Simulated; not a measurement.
**Run report: Si16O, geometry relaxation (part 4 of 4)**

Continued. System: Si16O (defect cell, 17 atoms in the cell). Method: DFT PBE-D3(BJ), scalar-relativistic, plane waves, PAW, PAW set soft_1, spin-polarised; cutoff 420 eV, 2×2×2 k-mesh, Fermi–Dirac smearing of 0.05 eV, collinear spins. It belongs to a series of runs on one base structure; here: start relaxed.

Geometry of the input (Å; fractional positions):
```
0.0000  5.4300  5.4300
5.4300  0.0000  5.4300
5.4300  5.4300  0.0000
Si 0.0000  0.0000  0.0000
Si 0.1250  0.1250  0.1250
Si -0.0000  0.0000  0.5000
Si 0.1250  0.1250  0.6250
Si -0.0000  0.5000  0.0000
Si 0.1250  0.6250  0.1250
Si -0.0000  0.5000  0.5000
Si 0.1250  0.6250  0.6250
Si 0.5000  -0.0000  0.0000
Si 0.6250  0.1250  0.1250
Si 0.5000  0.0000  0.5000
Si 0.6250  0.1250  0.6250
Si 0.5000  0.5000  0.0000
Si 0.6250  0.6250  0.1250
Si 0.5000  0.5000  0.5000
Si 0.6250  0.6250  0.6250
O  0.7562  0.2504  0.7462
```

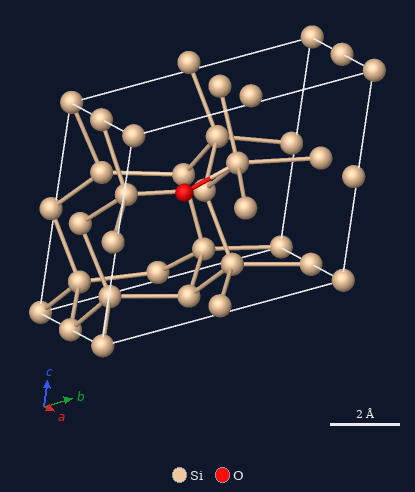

Fig. 1: The geometry at step 13 of the log (ball-and-stick view of the cell of the calculation, seen slightly off an axis).

**Trajectory as extended XYZ, continued**
```
17
Lattice="0.0000 5.4300 5.4300 5.4300 0.0000 5.4300 5.4300 5.4300 0.0000" Properties=species:S:1:pos:R:3:forces:R:3 step=13 energy=-10741.91570
Si    0.0297   -0.0308    0.0081   -0.0045   0.0080  -0.0103
Si    1.3411    1.3970    1.3196   -0.0029  -0.0031   0.0021
Si    2.6289    2.7582   -0.0673    0.0088  -0.0104  -0.0034
Si    4.2847    3.8092    1.2508    0.0205  -0.0128  -0.0080
Si    2.8656    0.1417    2.6010    0.0046   0.0061  -0.0003
Si    4.1249    1.3994    4.1436    0.0020   0.0025   0.0071
Si    5.5687    2.8159    2.9963   -0.0078  -0.0101  -0.0080
Si    6.9885    4.2528    4.0267    0.0023  -0.0002  -0.0045
Si   -0.0085    2.7143    2.7186    0.0066  -0.0011  -0.0049
Si    1.3832    4.1237    3.9868   -0.0085  -0.0042   0.0116
Si    2.6436    5.5063    2.5823   -0.0057   0.0042   0.0118
Si    4.0396    6.7904    4.0432   -0.0020  -0.0047   0.0036
Si    2.6962    2.7744    5.4004    0.0098  -0.0070  -0.0132
Si    4.1229    4.0615    6.7353   -0.0047  -0.0010   0.0052
Si    5.4393    5.3329    5.2928   -0.0140   0.0143  -0.0054
Si    6.5791    6.9515    6.6212   -0.0146   0.0124  -0.0009
O     4.9840    7.6601    6.1067    0.0103   0.0071   0.0173
```

**Results in brief**

```json
{"quantity": "outcome", "value": "converged"}
{"quantity": "electrons treated", "value": "70"}
{"quantity": "free energy", "value": "−10741.9157 eV"}
{"quantity": "Fermi energy", "value": "6.683 eV"}
{"quantity": "net moment of the cell", "value": "0.00 μB"}
{"quantity": "integrated absolute moment", "value": "0.00 μB"}
{"quantity": "final volume", "value": "320.21 Å³"}
{"quantity": "largest force (length of the vector) at the end", "value": "0.025 eV/Å"}
{"quantity": "hardware", "value": "1 thread of Intel Xeon @ 2.60GHz (Ice Lake), 24 GiB of memory available, shared host"}
{"quantity": "wall time", "value": "2.5 min"}
{"quantity": "peak memory", "value": "0.73 GiB"}
```

Notes on the run: starting moments were lost or changed. The input asks for low accuracy. The k-point mesh may be coarse for a cell of this size, so the results may not be converged.
